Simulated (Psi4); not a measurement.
**HF/STO-3G run of C2Cl2O2 (oxalyl chloride)**

What is the energy change on altering one bond length of C2Cl2O2 (oxalyl chloride) at HF/STO-3G? 

Program for the calculation: Psi4 1.11.

### 1 The system as given

C2Cl2O2: 6 atoms, total charge 0, spin state singlet. As SMILES, `O=C(Cl)C(=O)Cl`. Geometry: relaxed at PBE0-D4/def2-TZVP. This is one conformer, not always the lowest.

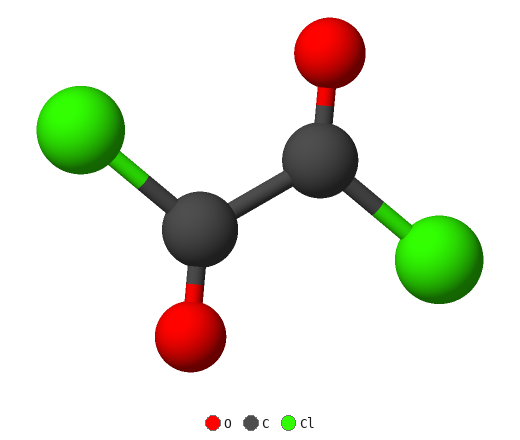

Viewed from a chosen angle; oxygen red, carbon dark grey, chlorine green.

### 2 A single-point energy at HF/STO-3G

c2cl2o2.inp reads:

```
memory 2200 MB

molecule {
  0 1
  O     -0.667520     0.058180    -1.601430
  C     -0.366670    -0.394680    -0.556790
  Cl    -0.691810    -2.033160    -0.075020
  C      0.367830     0.394310     0.556280
  O      0.677270    -0.061320     1.597200
  Cl     0.680910     2.036670     0.079750
  units angstrom
  symmetry c1
  no_reorient
  no_com
}

set globals {
  basis         STO-3G
  puream        true
  e_convergence 1e-09
  d_convergence 1e-08
  scf_type      pk
}

e_tot, wfn = energy("hf", return_wfn=True)
oeprop(wfn, "WIBERG_LOWDIN_INDICES", "QUADRUPOLE", "LOWDIN_CHARGES", title="HF")
```

On the command line:

```sh
$ psi4 -n 1 c2cl2o2.inp c2cl2o2.out
```

c2cl2o2.out:

```text
[...]
  Running in c1 symmetry.
[...]
  Nuclear repulsion =  328.320572492438885
[...]
  Multiplicity = 1
[...]
  Nalpha       = 31
  Nbeta        = 31
[...]
    Number of basis functions: 38
[...]
   @RHF iter   1: -1131.22110527257178   -1.77283e+00   1.97229e-02 DIIS/ADIIS
[...]
   @RHF iter  12: -1131.59848129359466   -2.50111e-12   8.82217e-09 DIIS
[...]
    Orbital Energies [Eh]
    ---------------------
    Doubly Occupied:
       1A   -103.750148     2A   -103.750147     3A    -20.420664
       4A    -20.420658     5A    -11.261781     6A    -11.261411
       7A    -10.431120     8A    -10.431064     9A     -7.875412
      10A     -7.875366    11A     -7.869509    12A     -7.869495
      13A     -7.869216    14A     -7.869208    15A     -1.464707
      16A     -1.446670    17A     -1.101735    18A     -1.094184
      19A     -0.888627    20A     -0.705759    21A     -0.678153
      22A     -0.650375    23A     -0.622791    24A     -0.593106
      25A     -0.538537    26A     -0.487281    27A     -0.444449
      28A     -0.428767    29A     -0.426476    30A     -0.425838
      31A     -0.379182
[...]
  @RHF Final Energy: -1131.59848129359466
   => Energetics <=
    Nuclear Repulsion Energy =            328.3205724924388846
    One-Electron Energy =               -2217.1744377583227106
    Two-Electron Energy =                 757.2553839722891098
    Total Energy =                      -1131.5984812935946593
[...]
 Multipole Moments:
 ------------------------------------------------------------------------------------
     Multipole            Electronic (a.u.)      Nuclear  (a.u.)        Total (a.u.)
 ------------------------------------------------------------------------------------
 L = 1.  Multiply by 2.5417464519 to convert [e a0] to [Debye]
 Dipole X            :          0.1908096           -0.1896151            0.0011945
 Dipole Y            :         -0.0614781            0.0610948           -0.0003832
 Dipole Z            :         -0.0827447            0.0822220           -0.0005227
 Magnitude           :                                                    0.0013590
 L = 2.  Multiply by 1.3450342976 to convert [e a0^2] to [Debye ang]
 Quadrupole XX       :       -120.1422690           88.8151220          -31.3271470
 Quadrupole XY       :       -175.0610106          173.4914203           -1.5695903
[...]
```

Run time: 3.3 s. Hardware: 1 thread of AMD EPYC 7R43 (Zen 3), shared host; peak memory 0.18 GiB.

### 3 The distorted shape: energy and forces at HF/STO-3G

input.inp reads:

```
memory 2.2 GB

molecule system {
  0 1
  O     -0.713936     0.126524    -1.757567
  C     -0.413086    -0.326336    -0.712927
  Cl    -0.738226    -1.964816    -0.231157
  C      0.321414     0.462654     0.400143
  O      0.677270    -0.061320     1.597200
  Cl     0.634494     2.105014    -0.076387
  symmetry c1
}

set {
  basis         STO-3G
  puream        true
  e_convergence 1e-09
  d_convergence 1e-08
  scf_type      pk
}

e, wfn = gradient('scf', return_wfn=True)
oeprop(wfn, 'MAYER_INDICES', 'DIPOLE', 'WIBERG_LOWDIN_INDICES', title='SCF')
```

On the command line:

```sh
$ psi4 -i input.inp -o input.out -n 1
```

input.out:

```text
[...]
  Running in c1 symmetry.
[...]
  Nuclear repulsion =  322.366801764466970
[...]
  Multiplicity = 1
[...]
  Nalpha       = 31
  Nbeta        = 31
[...]
    Number of basis functions: 38
[...]
   @RHF iter   1: -1131.08430194284938   -2.04543e+00   2.18599e-02 DIIS/ADIIS
[...]
   @RHF iter  15: -1131.56648496446496   -1.36424e-12   6.55528e-09 DIIS
[...]
    Orbital Energies [Eh]
    ---------------------
    Doubly Occupied:
       1A   -103.768088     2A   -103.749435     3A    -20.418902
       4A    -20.378864     5A    -11.265554     6A    -11.224639
       7A    -10.446973     8A    -10.430286     9A     -7.891297
      10A     -7.885440    11A     -7.885119    12A     -7.874598
      13A     -7.868697    14A     -7.868392    15A     -1.456326
      16A     -1.333204    17A     -1.105568    18A     -1.093921
      19A     -0.885454    20A     -0.701171    21A     -0.653229
      22A     -0.632495    23A     -0.601255    24A     -0.560692
      25A     -0.501680    26A     -0.473939    27A     -0.444221
      28A     -0.428678    29A     -0.425446    30A     -0.394463
      31A     -0.389051
[...]
  @RHF Final Energy: -1131.56648496446496
   => Energetics <=
    Nuclear Repulsion Energy =            322.3668017644669703
    One-Electron Energy =               -2205.7924199407534616
    Two-Electron Energy =                 751.8591332118214723
    Total Energy =                      -1131.5664849644649621
[...]
  -Total Gradient:
     Atom            X                  Y                   Z
    ------   -----------------  -----------------  -----------------
       1        0.017342431795    -0.025970725898     0.059955835747
       2       -0.025439697872    -0.009682823672    -0.051659464687
       3        0.009332690198     0.043715401953    -0.011317039353
       4       -0.046927697804     0.101328717529    -0.181277538938
       5        0.053850510497    -0.080833052033     0.182196021476
       6       -0.008158236807    -0.028557517880     0.002102185754
[...]
 Multipole Moments:
 ------------------------------------------------------------------------------------
     Multipole            Electronic (a.u.)      Nuclear  (a.u.)        Total (a.u.)
 ------------------------------------------------------------------------------------
 L = 1.  Multiply by 2.5417464519 to convert [e a0] to [Debye]
 Dipole X            :         -0.0090647            0.0179297            0.0088650
 Dipole Y            :          0.1101394           -0.0183821            0.0917572
 Dipole Z            :         -0.0834971            0.0338442           -0.0496528
 Magnitude           :                                                    0.1047062
[...]
```

It took 4.5 s on 1 thread of AMD EPYC 7R43 (Zen 3), shared host; peak memory 0.17 GiB.

### 4 Results

Level: HF/STO-3G.

| quantity | value |
| --- | --- |
| first shape: total energy | -1131.59848 Eh |
| first shape: dipole moment | 0.00 D |
| first shape: HOMO energy | -10.32 eV |
| first shape: LUMO energy | 4.01 eV |
| first shape: HOMO–LUMO gap | 14.33 eV |
| distorted shape: total energy | -1131.56648 Eh |
| distorted shape: dipole moment | 0.27 D |
| distorted shape: HOMO energy | -10.59 eV |
| distorted shape: LUMO energy | 3.18 eV |
| distorted shape: HOMO–LUMO gap | 13.77 eV |
| distorted shape: largest force on an atom | 10.948 eV/Å |
| energy change with the C4–O5 bond stretched from 1.178 to 1.354 Å | 0.871 eV |

In words: With the C4–O5 bond stretched from 1.178 to 1.354 Å the energy rises by 0.87 eV (20.1 kcal/mol). The first shape isn't relaxed at this level, so the change isn't measured from a minimum. The minimal basis adds a large error of its own.
